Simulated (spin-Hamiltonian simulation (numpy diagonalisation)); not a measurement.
# Two EPR spectra of Cr⁵⁺

Both are simulated powder spectra of Cr⁵⁺ at 9.5 GHz, from spin Hamiltonians that differ in one respect. Spectrum 1 has spin S = 1/2; g⊥ = 1.9730 and g∥ = 1.9339; A⊥(⁵³Cr) = 36.1 MHz and A∥(⁵³Cr) = 60.2 MHz (enriched in ⁵³Cr); three neighbouring P atoms with an isotropic coupling of 75.8 MHz and a dipolar one of 7.50 MHz to ³¹P.

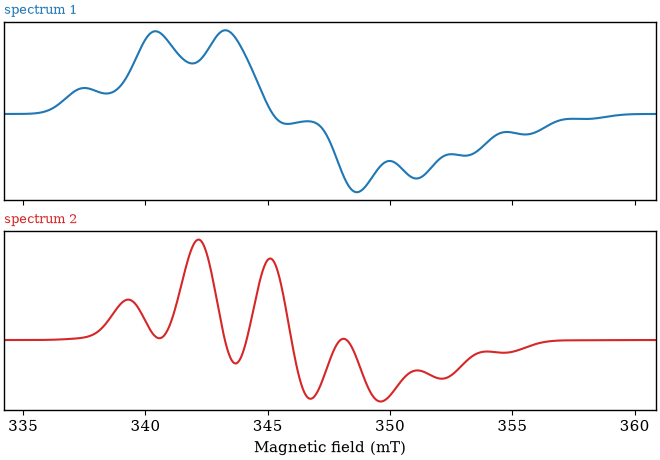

**What was changed for spectrum 2?**

One sample has natural isotopes, the other (first curve) is enriched in ⁵³Cr, whose nuclear spin is 3/2. In the enriched sample the intensity moves into the four hyperfine components.
